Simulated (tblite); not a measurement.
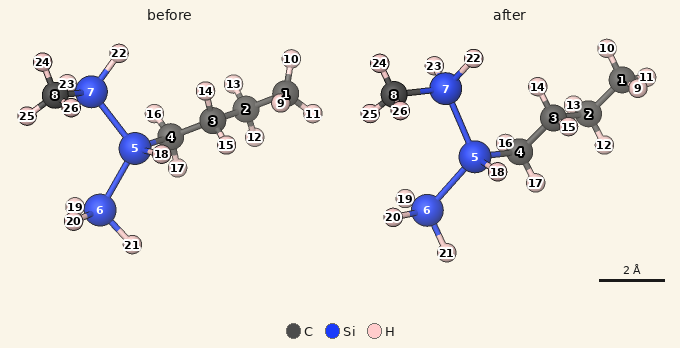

The structure of C$_{5}$H$_{18}$Si$_{3}$ before (left) and after (right) a relaxation, at one scale.

The picture is a ball-and-stick view, seen at a tilt.

Level of theory: tblite 0.8.0, GFN2-xTB geometry optimisation, gas phase. 

> What changed between the two?

Over 205 geometry steps the energy falls by 83.0 kJ/mol. H11 moves most after the best rigid fit: 1.37 Å. By element the largest moves are H 1.37 Å, C 0.63 Å, Si 0.56 Å. Some distances before and after: Si5–Si7 2.225 → 2.331 Å, Si5–Si6 2.221 → 2.324 Å, Si7–C8 1.849 → 1.900 Å, C2–H12 1.137 → 1.093 Å. Among the angles between lasting bonds that change: Si5–Si7–H22 107.2° → 115.3°, C3–C4–Si5 105.8° → 113.1°, Si5–Si6–H21 108.2° → 115.3°. Among other motions, groups turn about C1–C2 by about 50°, C4–Si5 by about 40°. The run took 9.4 s on 1 thread of Intel(R) Xeon(R) Processor @ 2.50GHz, on a shared host.
